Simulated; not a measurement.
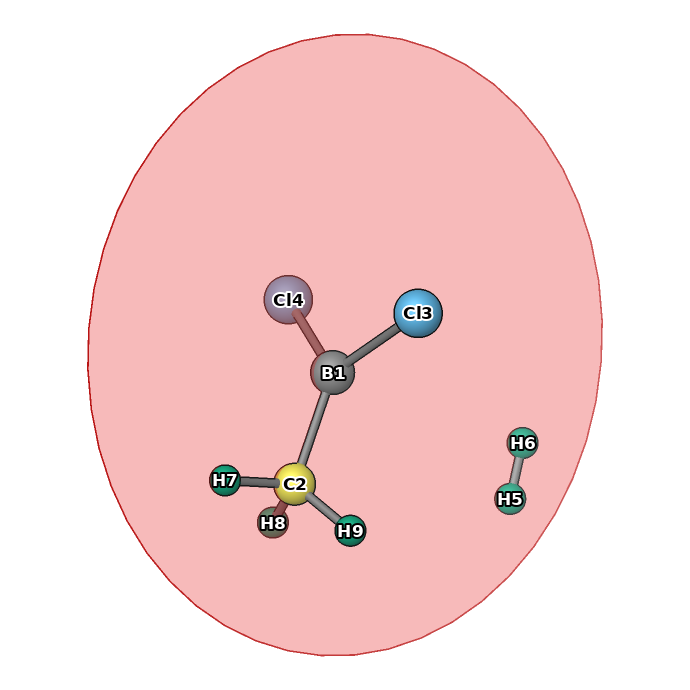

A disc through the centre of mass is drawn in. Distant atoms are faded towards the background colour. Computed geometry: PBE0-D4/def2-TZVP optimisation. No frequency run is at hand to confirm it as a minimum.

### Is the plane of the disc a mirror plane of the structure?

Yes. The reflection leaves B1, C2, H5, H6, H7 in place and moves Cl3 ↔ Cl4; H8 ↔ H9. The point group is Cs.

Timing: the PBE0-D4/def2-TZVP run behind this (9 atoms in its input) took 82 s on 4 threads of Intel Xeon at 2.5 GHz. The host was shared with other jobs. The program was a development build.
